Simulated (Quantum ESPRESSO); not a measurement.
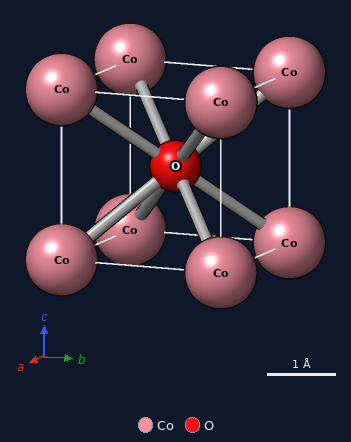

Figure 1. The structure (ball-and-stick view of the cell of the calculation, seen slightly off an axis).

Run report: CoO, single-point calculation

CoO (Pm-3m, 2 atoms in the cell), computed with Kohn-Sham DFT of a periodic cell, LDA, DFT+U, GBRV 1.5 LDA, spin-polarised (Quantum ESPRESSO 7.5).

The structure was built on a prototype by a generator; it need not be a known phase. The run did not end well.

Input:
```
&CONTROL
  calculation = 'scf'
  prefix = 'pwscf'
  outdir = './tmp'
  pseudo_dir = './pseudo'
  tprnfor = .true.
  disk_io = 'nowf'
/
&SYSTEM
  ibrav = 0
  nat = 2
  ntyp = 2
  ecutwfc = 45
  ecutrho = 360
  nbnd = 21
  occupations = 'smearing'
  smearing = 'gaussian'
  degauss = 0.00367493
  nspin = 2
  starting_magnetization(1) = 0.1765
  starting_magnetization(2) = 0
  tot_magnetization = 3
  nosym = .true.
/
&ELECTRONS
  conv_thr = 5d-07
  electron_maxstep = 100
  mixing_beta = 0.3
  mixing_ndim = 12
  startingpot = 'file'
/
ATOMIC_SPECIES
Co    58.9332 co_lda_v1.2.uspp.F.UPF
O     15.9990 o_lda_v1.2.uspp.F.UPF
CELL_PARAMETERS angstrom
   2.5705263100    0.0000000000    0.0000000000
   0.0000000000    2.5705263100    0.0000000000
   0.0000000000    0.0000000000    2.5705263100
ATOMIC_POSITIONS crystal
Co     0.0000000000    0.0000000000    0.0000000000
O      0.5000000000    0.5000000000    0.5000000000
K_POINTS automatic
6 6 6 0 0 0
HUBBARD {atomic}
U Co-3d 6.0
```

File start.in:
```
&CONTROL
  calculation = 'scf'
  prefix = 'pwscf'
  outdir = './tmp'
  pseudo_dir = './pseudo'
  disk_io = 'nowf'
/
&SYSTEM
  ibrav = 0
  nat = 2
  ntyp = 2
  ecutwfc = 45
  ecutrho = 360
  nbnd = 21
  occupations = 'smearing'
  smearing = 'gaussian'
  degauss = 0.00367493
  nspin = 2
  starting_magnetization(1) = 0.1765
  starting_magnetization(2) = 0
  tot_magnetization = 3
  nosym = .true.
/
&ELECTRONS
  conv_thr = 5d-07
  electron_maxstep = 1
  mixing_beta = 0.3
  mixing_ndim = 12
  scf_must_converge = .false.
/
ATOMIC_SPECIES
Co    58.9332 co_lda_v1.2.uspp.F.UPF
O     15.9990 o_lda_v1.2.uspp.F.UPF
CELL_PARAMETERS angstrom
   2.5705263100    0.0000000000    0.0000000000
   0.0000000000    2.5705263100    0.0000000000
   0.0000000000    0.0000000000    2.5705263100
ATOMIC_POSITIONS crystal
Co     0.0000000000    0.0000000000    0.0000000000
O      0.5000000000    0.5000000000    0.5000000000
K_POINTS automatic
6 6 6 0 0 0
HUBBARD {atomic}
U Co-3d 6.0
```

Hardware: 1 thread of Arm Neoverse V1, 24 GiB of memory available, shared host.

Run as:
```bash
OMP_NUM_THREADS=1 pw.x -in start.in > start.out
cp occup.txt tmp/pwscf.save/occup.txt
OMP_NUM_THREADS=1 pw.x -in pw.in > pw.out
```

Log:
```
This program is part of the open-source Quantum ESPRESSO suite
     for quantum simulation of materials; please cite
         "P. Giannozzi et al., J. Phys.:Condens. Matter 21 395502 (2009);
         "P. Giannozzi et al., J. Phys.:Condens. Matter 29 465901 (2017);
         "P. Giannozzi et al., J. Chem. Phys. 152 154105 (2020);
          URL
     in publications or presentations arising from this work. More details at

     G-vector sticks info
     --------------------
     sticks:   dense  smooth     PW     G-vecs:    dense   smooth      PW
     Sum         673     341    113                13205     4697     925

     Using Slab Decomposition

     bravais-lattice index     =            0
     lattice parameter (alat)  =       4.8576  a.u.
     unit-cell volume          =     114.6206 (a.u.)^3
     number of atoms/cell      =            2
     number of atomic types    =            2
     number of electrons       =        23.00 (up:  13.00, down:  10.00)
     number of Kohn-Sham states=           21
     kinetic-energy cutoff     =      45.0000  Ry
     charge density cutoff     =     360.0000  Ry
     scf convergence threshold =      5.0E-07
     mixing beta               =       0.3000
     number of iterations used =           12  plain     mixing
     Exchange-correlation= SLA  PZ   NOGX NOGC
                           (   1   1   0   0   0   0   0)
     Hubbard projectors: atomic
     Hubbard parameters of DFT+U (Dudarev formulation) in eV:
     U(Co-3d) =  6.0000

     Internal variables: lda_plus_u =T, lda_plus_u_kind = 0

     Internal variables: orbital_resolved =F, hub_pot_fix =F, apply_U = F

     celldm(1)=   4.857591  celldm(2)=   0.000000  celldm(3)=   0.000000
     celldm(4)=   0.000000  celldm(5)=   0.000000  celldm(6)=   0.000000

     crystal axes: (cart. coord. in units of alat)
               a(1) = (   1.000000   0.000000   0.000000 )
               a(2) = (   0.000000   1.000000   0.000000 )
               a(3) = (   0.000000   0.000000   1.000000 )

     reciprocal axes: (cart. coord. in units 2 pi/alat)
               b(1) = (  1.000000  0.000000  0.000000 )
               b(2) = (  0.000000  1.000000  0.000000 )
               b(3) = (  0.000000  0.000000  1.000000 )

     PseudoPot. # 1 for Co read from file:
     co_lda_v1.2.uspp.F.UPF
     Pseudo is Ultrasoft + core correction, Zval = 17.0
     Generated by new atomic code, or converted to UPF format
     Using radial grid of  863 points,  6 beta functions with:
                l(1) =   0
                l(2) =   0
                l(3) =   1
                l(4) =   1
                l(5) =   2
                l(6) =   2
     Q(r) pseudized with  8 coefficients,  rinner =    1.200   1.200   1.200
                                                       1.200   1.200

     PseudoPot. # 2 for O  read from file:
     o_lda_v1.2.uspp.F.UPF
     Pseudo is Ultrasoft + core correction, Zval =  6.0
     Generated by new atomic code, or converted to UPF format
     Using radial grid of  737 points,  5 beta functions with:
                l(1) =   0
                l(2) =   0
                l(3) =   1
                l(4) =   1
                l(5) =   2
     Q(r) pseudized with  8 coefficients,  rinner =    0.900   0.900   0.900
                                                       0.900   0.900

     atomic species   valence    mass     pseudopotential
     Co               17.00    58.93320     Co( 1.00)
     O                 6.00    15.99900     O ( 1.00)

     Starting magnetic structure
     atomic species   magnetization
     Co              0.176
     O               0.000

     No symmetry found

   Cartesian axes

     site n.     atom                  positions (alat units)
         1        Co     tau(   1) = (   0.0000000   0.0000000   0.0000000  )
         2        O      tau(   2) = (   0.5000000   0.5000000   0.5000000  )

     number of k points=   112  Gaussian smearing, width (Ry)=  0.0037

     Number of k-points >= 100: set verbosity='high' to print them.

     Dense  grid:    13205 G-vectors     FFT dimensions: (  30,  30,  30)

     Smooth grid:     4697 G-vectors     FFT dimensions: (  24,  24,  24)

     Check: negative core charge=   -0.000014
     Generating pointlists ...
     new r_m :   0.3572 (alat units)  1.7353 (a.u.) for type    1
     new r_m :   0.3572 (alat units)  1.7353 (a.u.) for type    2

     The initial density is read from file :
     ./tmp/pwscf.save/charge-density

     STARTING HUBBARD OCCUPATIONS:

     =================== HUBBARD OCCUPATIONS ===================
     ------------------------ ATOM    1 ------------------------
     Tr[ns(  1)] (up, down, total) =   5.00000  2.00000  7.00000
     Atomic magnetic moment for atom   1 =   3.00000
     SPIN  1
     eigenvalues:
       1.000  1.000  1.000  1.000  1.000
     eigenvectors (columns):
       1.000  0.000  0.000  0.000  0.000
       0.000  1.000  0.000  0.000  0.000
       0.000  0.000  1.000  0.000  0.000
       0.000  0.000  0.000  1.000  0.000
       0.000  0.000  0.000  0.000  1.000
     occupation matrix ns (before diag.):
       1.000  0.000  0.000  0.000  0.000
       0.000  1.000  0.000  0.000  0.000
       0.000  0.000  1.000  0.000  0.000
       0.000  0.000  0.000  1.000  0.000
       0.000  0.000  0.000  0.000  1.000
     SPIN  2
     eigenvalues:
      -0.000  0.000  0.000  1.000  1.000
     eigenvectors (columns):
      -0.038  0.541 -0.253 -0.570  0.563
      -0.266  0.742 -0.092  0.191 -0.578
      -0.361 -0.057  0.722 -0.551 -0.204
       0.807  0.339  0.479  0.061  0.007
       0.382 -0.199 -0.421 -0.575 -0.554
     occupation matrix ns (before diag.):
       0.642 -0.434  0.199 -0.031  0.016
      -0.434  0.370  0.013  0.008  0.210
       0.199  0.013  0.346 -0.035  0.430
      -0.031  0.008 -0.035  0.004 -0.039
       0.016  0.210  0.430 -0.039  0.638

     Number of occupied Hubbard levels =    7.0000

     Atomic wfc used for Hubbard projectors are NOT orthogonalized

     Starting wfcs are   17 randomized atomic wfcs +    4 random wfcs

     Self-consistent Calculation

     iteration #  1     ecut=    45.00 Ry     beta= 0.30
     Davidson diagonalization with overlap
     ethr =  1.00E-05,  avg # of iterations =  9.0

     =================== HUBBARD OCCUPATIONS ===================
     ------------------------ ATOM    1 ------------------------
     Tr[ns(  1)] (up, down, total) =   4.78102  4.72210  9.50312
     Atomic magnetic moment for atom   1 =   0.05892
     SPIN  1
     eigenvalues:
       0.955  0.955  0.955  0.958  0.958
     eigenvectors (columns):
      -0.000  0.000 -0.000 -0.619 -0.786
       0.948 -0.206 -0.241 -0.000 -0.000
       0.122  0.938 -0.324  0.000  0.000
      -0.000  0.000 -0.000  0.786 -0.619
       0.293  0.278  0.915 -0.000 -0.000
     occupation matrix ns (before diag.):
       0.958  0.000 -0.000  0.000  0.000
       0.000  0.955 -0.000  0.000 -0.000
      -0.000 -0.000  0.955 -0.000 -0.000
       0.000  0.000 -0.000  0.958  0.000
       0.000 -0.000 -0.000  0.000  0.955
     SPIN  2
     eigenvalues:
       0.937  0.939  0.941  0.952  0.953
     eigenvectors (columns):
      -0.053  0.663 -0.021  0.746 -0.003
      -0.017  0.668 -0.338 -0.603  0.276
      -0.024 -0.336 -0.731  0.278  0.524
      -0.998 -0.038  0.007 -0.037 -0.040
      -0.028 -0.010  0.593  0.026  0.804
     occupation matrix ns (before diag.):
       0.946 -0.006  0.003 -0.000  0.000
      -0.006  0.945  0.000  0.000  0.003
       0.003  0.000  0.945 -0.000  0.005
      -0.000  0.000 -0.000  0.937 -0.001
       0.000  0.003  0.005 -0.001  0.949

     Number of occupied Hubbard levels =    9.5031

     total energy              =    -322.21538758 Ry
     estimated scf accuracy    <      46.72243587 Ry

     total magnetization       =     3.00 Bohr mag/cell
     absolute magnetization    =     3.00 Bohr mag/cell

     iteration #  2     ecut=    45.00 Ry     beta= 0.30
     Davidson diagonalization with overlap
     ethr =  1.00E-02,  avg # of iterations =  2.3

     total energy              =    -330.01563348 Ry
     estimated scf accuracy    <       2.02256316 Ry

     total magnetization       =     3.00 Bohr mag/cell
     absolute magnetization    =     3.00 Bohr mag/cell

     iteration #  3     ecut=    45.00 Ry     beta= 0.30
     Davidson diagonalization with overlap
     ethr =  8.79E-03,  avg # of iterations =  1.0

     total energy              =    -330.27407871 Ry
     estimated scf accuracy    <       0.08085768 Ry

     total magnetization       =     3.00 Bohr mag/cell
     absolute magnetization    =     3.00 Bohr mag/cell

     iteration #  4     ecut=    45.00 Ry     beta= 0.30
     Davidson diagonalization with overlap
     ethr =  3.52E-04,  avg # of iterations =  1.7

     total energy              =    -330.28292700 Ry
     estimated scf accuracy    <       0.02250537 Ry

     total magnetization       =     3.00 Bohr mag/cell
     absolute magnetization    =     3.00 Bohr mag/cell

     iteration #  5     ecut=    45.00 Ry     beta= 0.30
     Davidson diagonalization with overlap
     ethr =  9.78E-05,  avg # of iterations =  1.1

     total energy              =    -330.28655428 Ry
     estimated scf accuracy    <       0.01412383 Ry

     total magnetization       =     3.00 Bohr mag/cell
     absolute magnetization    =     3.00 Bohr mag/cell

     iteration #  6     ecut=    45.00 Ry     beta= 0.30
     Davidson diagonalization with overlap
     ethr =  6.14E-05,  avg # of iterations =  1.0

     total energy              =    -330.29006873 Ry
     estimated scf accuracy    <       0.00255821 Ry

     total magnetization       =     3.00 Bohr mag/cell
     absolute magnetization    =     3.00 Bohr mag/cell

     iteration #  7     ecut=    45.00 Ry     beta= 0.30
     Davidson diagonalization with overlap
     ethr =  1.11E-05,  avg # of iterations =  1.5

     total energy              =    -330.29140344 Ry
     estimated scf accuracy    <       0.00239541 Ry

     total magnetization       =     3.00 Bohr mag/cell
     absolute magnetization    =     3.00 Bohr mag/cell

     iteration #  8     ecut=    45.00 Ry     beta= 0.30
     Davidson diagonalization with overlap
     ethr =  1.04E-05,  avg # of iterations =  1.0

     total energy              =    -330.29555826 Ry
     estimated scf accuracy    <       0.00104057 Ry

     total magnetization       =     3.00 Bohr mag/cell
     absolute magnetization    =     3.01 Bohr mag/cell

     iteration #  9     ecut=    45.00 Ry     beta= 0.30
     Davidson diagonalization with overlap
     ethr =  4.52E-06,  avg # of iterations =  1.1

     total energy              =    -330.29682148 Ry
     estimated scf accuracy    <       0.00086820 Ry

     total magnetization       =     3.00 Bohr mag/cell
     absolute magnetization    =     3.01 Bohr mag/cell

     iteration # 10     ecut=    45.00 Ry     beta= 0.30
     Davidson diagonalization with overlap
     ethr =  3.77E-06,  avg # of iterations =  1.1

     total energy              =    -330.29795433 Ry
     estimated scf accuracy    <       0.00074653 Ry

     total magnetization       =     3.00 Bohr mag/cell
     absolute magnetization    =     3.01 Bohr mag/cell

[... 80 further cycles ...]
     iteration # 91     ecut=    45.00 Ry     beta= 0.30
     Davidson diagonalization with overlap
     ethr =  7.50E-07,  avg # of iterations =  1.0

     total energy              =    -330.29971645 Ry
     estimated scf accuracy    <       0.00031520 Ry

     total magnetization       =     3.00 Bohr mag/cell
     absolute magnetization    =     3.01 Bohr mag/cell

     iteration # 92     ecut=    45.00 Ry     beta= 0.30
     Davidson diagonalization with overlap
     ethr =  7.50E-07,  avg # of iterations =  1.0

     total energy              =    -330.29622407 Ry
     estimated scf accuracy    <       0.00031695 Ry

     total magnetization       =     3.00 Bohr mag/cell
     absolute magnetization    =     3.01 Bohr mag/cell

     iteration # 93     ecut=    45.00 Ry     beta= 0.30
     Davidson diagonalization with overlap
     ethr =  7.50E-07,  avg # of iterations =  2.1

     total energy              =    -330.28340534 Ry
     estimated scf accuracy    <       0.00050909 Ry

     total magnetization       =     3.00 Bohr mag/cell
     absolute magnetization    =     3.01 Bohr mag/cell

     iteration # 94     ecut=    45.00 Ry     beta= 0.30
     Davidson diagonalization with overlap
     ethr =  7.50E-07,  avg # of iterations =  2.0

     total energy              =    -330.29406397 Ry
     estimated scf accuracy    <       0.00044237 Ry

     total magnetization       =     3.00 Bohr mag/cell
     absolute magnetization    =     3.01 Bohr mag/cell

     iteration # 95     ecut=    45.00 Ry     beta= 0.30
     Davidson diagonalization with overlap
     ethr =  7.50E-07,  avg # of iterations =  1.7

     total energy              =    -330.29741728 Ry
     estimated scf accuracy    <       0.00127970 Ry

     total magnetization       =     3.00 Bohr mag/cell
     absolute magnetization    =     3.01 Bohr mag/cell

     iteration # 96     ecut=    45.00 Ry     beta= 0.30
     Davidson diagonalization with overlap
     ethr =  7.50E-07,  avg # of iterations =  1.0

     total energy              =    -330.29756139 Ry
     estimated scf accuracy    <       0.00105711 Ry

     total magnetization       =     3.00 Bohr mag/cell
     absolute magnetization    =     3.01 Bohr mag/cell

     iteration # 97     ecut=    45.00 Ry     beta= 0.30
     Davidson diagonalization with overlap
     ethr =  7.50E-07,  avg # of iterations =  1.0

     total energy              =    -330.29793924 Ry
     estimated scf accuracy    <       0.00075262 Ry

     total magnetization       =     3.00 Bohr mag/cell
     absolute magnetization    =     3.01 Bohr mag/cell

     iteration # 98     ecut=    45.00 Ry     beta= 0.30
     Davidson diagonalization with overlap
     ethr =  7.50E-07,  avg # of iterations =  1.0

     total energy              =    -330.29664170 Ry
     estimated scf accuracy    <       0.00058964 Ry

     total magnetization       =     3.00 Bohr mag/cell
     absolute magnetization    =     3.01 Bohr mag/cell

     iteration # 99     ecut=    45.00 Ry     beta= 0.30
     Davidson diagonalization with overlap
     ethr =  7.50E-07,  avg # of iterations =  1.5

     total energy              =    -330.29686927 Ry
     estimated scf accuracy    <       0.00072708 Ry

     total magnetization       =     3.00 Bohr mag/cell
     absolute magnetization    =     3.01 Bohr mag/cell

     iteration #100     ecut=    45.00 Ry     beta= 0.30
     Davidson diagonalization with overlap
     ethr =  7.50E-07,  avg # of iterations =  1.5

     total energy              =    -330.29743097 Ry
     estimated scf accuracy    <       0.00067425 Ry

     total magnetization       =     3.00 Bohr mag/cell
     absolute magnetization    =     3.01 Bohr mag/cell

     End of self-consistent calculation

     convergence NOT achieved after 100 iterations: stopping

=------------------------------------------------------------------------------=
   JOB DONE.
=------------------------------------------------------------------------------=
```

File occup.txt:
```
 1.0000  0.0000  0.0000  0.0000  0.0000
 0.0000  1.0000  0.0000  0.0000  0.0000
 0.0000  0.0000  1.0000  0.0000  0.0000
 0.0000  0.0000  0.0000  1.0000  0.0000
 0.0000  0.0000  0.0000  0.0000  1.0000
 0.6423 -0.4345  0.1993 -0.0312  0.0156
-0.4345  0.3704  0.0125  0.0079  0.2102
 0.1993  0.0125  0.3458 -0.0351  0.4302
-0.0312  0.0079 -0.0351  0.0038 -0.0389
 0.0156  0.2102  0.4302 -0.0389  0.6377
 0.0000  0.0000  0.0000  0.0000  0.0000
 0.0000  0.0000  0.0000  0.0000  0.0000
 0.0000  0.0000  0.0000  0.0000  0.0000
 0.0000  0.0000  0.0000  0.0000  0.0000
 0.0000  0.0000  0.0000  0.0000  0.0000
 0.0000  0.0000  0.0000  0.0000  0.0000
 0.0000  0.0000  0.0000  0.0000  0.0000
 0.0000  0.0000  0.0000  0.0000  0.0000
 0.0000  0.0000  0.0000  0.0000  0.0000
 0.0000  0.0000  0.0000  0.0000  0.0000
```

What the run reported:

- outcome: not converged
- space group (tolerance 0.01 Å): Pm-3m (221)
- wall time: 6.7 min
- peak memory: 0.14 GiB

Diagnosis:

The run did not converge. Its last values are not results.
